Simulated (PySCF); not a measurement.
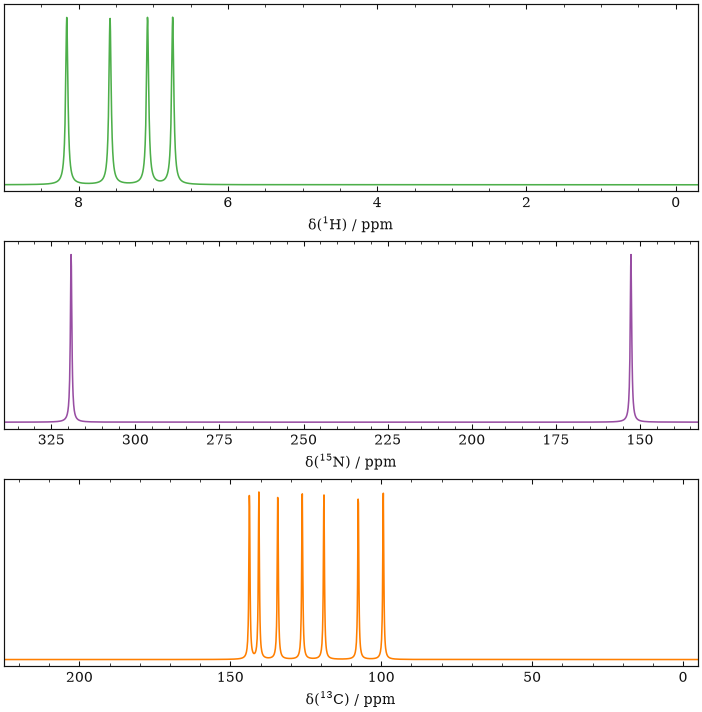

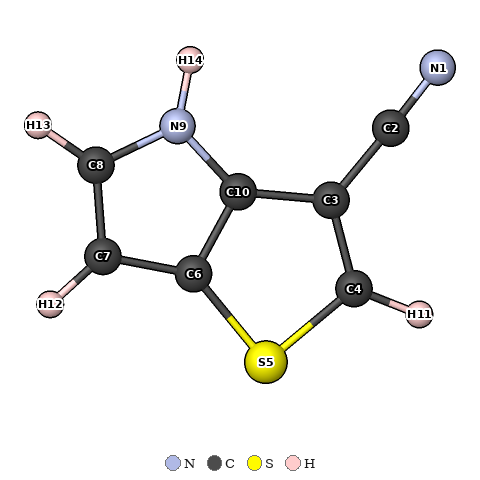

Spectrum and numbered structure of C₇H₄N₂S, SMILES N#Cc1csc2cc[nH]c12. GIAO shifts, PBE0/pcSseg-1, PySCF, at a GFN2-xTB geometry (no frequency check), against TMS for ¹H, NH₃ for ¹⁵N and TMS for ¹³C computed at the same level (¹⁵N: a single molecule, while the usual scales start at liquid NH₃ or nitromethane; multiply bonded nitrogen can come out tens of ppm too deshielded). Gas phase, fully decoupled, line heights follow the number of nuclei, widths are arbitrary (no quadrupolar broadening); values of one conformer, averaged over methyl-type rotors and exact or near symmetry. Protons on N, O or S are those of the isolated molecule, without hydrogen bonds to neighbours or exchange.

Which atoms give which ¹H line?

| δ (ppm) | nuclei | atoms |
| --- | --- | --- |
| 8.16 | 1 | H14 |
| 7.58 | 1 | H11 |
| 7.08 | 1 | H13 |
| 6.74 | 1 | H12 |

Assign the ¹⁵N signals to the numbered atoms.

```csv
δ (ppm),nuclei,atoms
319.1,1,N1
152.7,1,N9
```

Which atoms give which ¹³C line?

| δ (ppm) | nuclei | atoms |
| --- | --- | --- |
| 143.7 | 1 | C4 |
| 140.5 | 1 | C10 |
| 134.3 | 1 | C6 |
| 126.2 | 1 | C8 |
| 119.0 | 1 | C2 |
| 107.6 | 1 | C7 |
| 99.3 | 1 | C3 |

Note: the tight-binding geometry is rougher than a DFT one and adds to the error.

The PBE0/pcSseg-1 NMR shielding run behind this (14 atoms in its input) took 49 s of wall time on one thread of Arm Neoverse N1, with a peak memory of 0.85 GiB. The host was shared, so the time is rough.
